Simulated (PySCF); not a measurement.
## NMR shielding calculation, with input and output: C3H12B2O2Si

- system: C3H12B2O2Si
- method: GIAO PBE0/pcSseg-1 NMR shielding, non-relativistic, IEF-PCM acetone (PySCF 2.14.0)

The geometry comes from this level: PBE0-D3(BJ)/def2-SVP. It belongs to a series of runs on one base structure; here: solvent acetone. Figures and captions count atoms from 1; the log counts them from 0 in places.

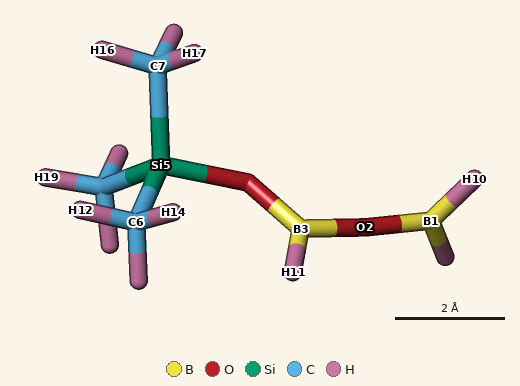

**Figure 1.** The structure as given in the input (stick view, seen at a tilt; atoms are numbered from 1 in the order of the input). Bond lengths as drawn: B–H 1.21 Å, B–O 1.33 to 1.35 Å, C–H 1.10 Å, C–Si 1.87 Å and O–Si 1.69 Å.

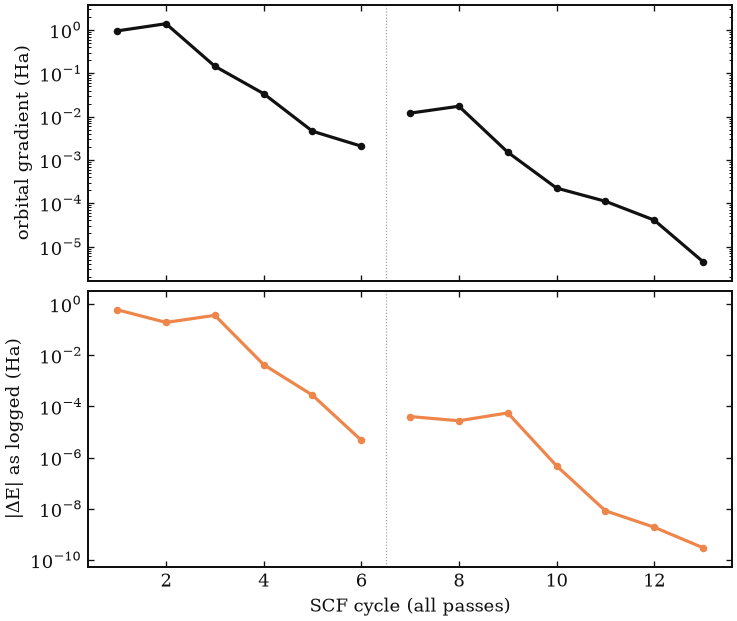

**Figure 2.** Convergence of the self-consistent field: orbital gradient and size of the energy change against the SCF cycle. The dotted line marks the change from a coarse to the final integration grid. The first 6 cycles use a coarse grid, the final grid takes over at cycle 7, and the field converges after 13 cycles in all.

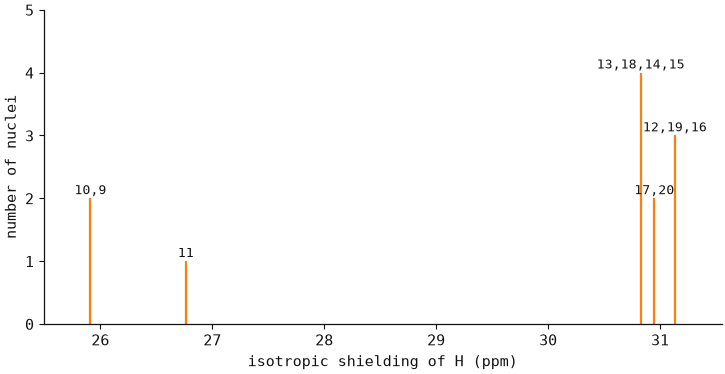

**Figure 3.** Isotropic shieldings of the hydrogen nuclei in this fixed geometry, labelled by atom number; shielding grows to the right, so chemical shift grows to the left. The least shielded is H10 (25.9 ppm), the most shielded H16 (31.1 ppm).

The input and output of the run follow.

### Input file
```
{"job": {"kind": "nmr", "xc": "PBE0", "basis": "pcSseg-1", "solvent": "acetone", "pop": true}, "charge": 0, "multiplicity": 1}
B      4.192132     0.291124    -0.580299
O      2.921455    -0.065865    -0.744242
B      1.638918    -0.487589    -0.794925
O      0.695686     0.195727    -0.125024
Si    -0.978533     0.074383     0.091430
C     -1.617533    -1.462955    -0.764563
C     -1.262080    -0.006334     1.936255
C     -1.716489     1.622410    -0.650194
H      4.683972     1.082041    -1.356748
H      4.829022    -0.186114     0.335885
H      1.395650    -1.472005    -1.459222
H     -2.701468    -1.570722    -0.599041
H     -1.444907    -1.418771    -1.851086
H     -1.125756    -2.370105    -0.380399
H     -0.856709     0.887990     2.434196
H     -2.337356    -0.067685     2.167532
H     -0.770210    -0.889998     2.371992
H     -1.327017     2.520904    -0.146919
H     -2.813791     1.626027    -0.554656
H     -1.468929     1.699026    -1.720544
```

The first line tells a small driver script what to run in PySCF; the rest is the geometry in Å.

Launched with:
```bash
OMP_NUM_THREADS=1 python <driver script> task.json out
```

### The program's output
```
coarse grid: 16672 points
cycle   1  E = -610.5952374482  dE =  6.008e-01  |g| = 9.547e-01  |ddm| = 3.776e+00
cycle   2  E = -610.4030512591  dE =  1.922e-01  |g| = 1.398e+00  |ddm| = 1.633e+00
cycle   3  E = -610.7668801109  dE = -3.638e-01  |g| = 1.457e-01  |ddm| = 1.095e+00
cycle   4  E = -610.7711899275  dE = -4.310e-03  |g| = 3.389e-02  |ddm| = 1.189e-01
cycle   5  E = -610.7714663963  dE = -2.765e-04  |g| = 4.599e-03  |ddm| = 2.662e-02
cycle   6  E = -610.7714711736  dE = -4.777e-06  |g| = 2.078e-03  |ddm| = 6.271e-03
final grid: 154848 points
cycle   7  E = -610.8365843739  dE = -4.038e-05  |g| = 1.203e-02  |ddm| = 2.393e-02
cycle   8  E = -610.8365567960  dE =  2.758e-05  |g| = 1.737e-02  |ddm| = 1.715e-02
cycle   9  E = -610.8366127191  dE = -5.592e-05  |g| = 1.508e-03  |ddm| = 1.047e-02
cycle  10  E = -610.8366131991  dE = -4.800e-07  |g| = 2.238e-04  |ddm| = 1.131e-03
cycle  11  E = -610.8366132075  dE = -8.406e-09  |g| = 1.110e-04  |ddm| = 2.231e-04
cycle  12  E = -610.8366132094  dE = -1.914e-09  |g| = 4.079e-05  |ddm| = 9.262e-05
cycle  13  E = -610.8366132097  dE = -3.017e-10  |g| = 4.466e-06  |ddm| = 2.804e-05
converged SCF energy = -610.8366132097

GIAO shielding tensors (ppm)
atom      isotropic    diamagn.    paramagn.     s11        s22        s33       span
  0 B       58.727     193.757    -135.029     12.896     56.378    106.908     94.012
  1 O       44.158     394.261    -350.103    -58.567      8.970    182.071    240.638
  2 B       80.654     199.824    -119.170     60.176     84.124     97.662     37.486
  3 O      165.278     403.654    -238.377     29.932    187.990    277.911    247.979
  4 Si     324.499     881.884    -557.385    312.622    320.214    340.661     28.039
  5 C      185.424     257.322     -71.898    181.864    183.987    190.421      8.557
  6 C      183.902     257.234     -73.331    175.717    184.092    191.898     16.182
  7 C      183.757     256.944     -73.186    175.704    183.769    191.799     16.095
  8 H       25.923      28.919      -2.996     25.101     25.687     26.980      1.879
  9 H       25.900      29.515      -3.614     25.038     25.619     27.044      2.007
 10 H       26.764      31.610      -4.846     23.103     27.212     29.977      6.874
 11 H       31.119      29.942       1.177     27.143     28.418     37.796     10.653
 12 H       30.802      31.944      -1.141     26.932     28.225     37.251     10.319
 13 H       30.838      32.326      -1.488     26.987     28.219     37.308     10.321
 14 H       30.839      31.826      -0.987     26.765     28.309     37.441     10.676
 15 H       31.148      29.859       1.289     27.087     28.438     37.918     10.831
 16 H       30.940      32.212      -1.272     26.857     28.596     37.368     10.511
 17 H       30.832      31.571      -0.739     26.768     28.322     37.404     10.636
 18 H       31.133      29.614       1.519     27.082     28.406     37.910     10.828
 19 H       30.959      31.695      -0.736     26.877     28.638     37.360     10.483
```

### Summary

```json
{"quantity": "outcome", "value": "converged"}
{"quantity": "total energy", "value": "−610.836613 hartree"}
{"quantity": "HOMO", "value": "−8.14 eV"}
{"quantity": "LUMO", "value": "−0.51 eV"}
{"quantity": "dipole moment", "value": "2.76 D"}
{"quantity": "isotropic shielding, B", "value": "58.7 to 80.7 ppm"}
{"quantity": "isotropic shielding, O", "value": "44.2 to 165.3 ppm"}
{"quantity": "isotropic shielding, Si", "value": "324.5 ppm"}
{"quantity": "isotropic shielding, C", "value": "183.8 to 185.4 ppm"}
{"quantity": "isotropic shielding, H", "value": "25.9 to 31.1 ppm"}
{"quantity": "hardware", "value": "1 CPU thread, shared host"}
{"quantity": "wall time", "value": "33 s"}
{"quantity": "peak memory", "value": "1.2 GiB"}
```

Hardware used: one thread of Arm Neoverse V1. The machine was shared with other jobs.
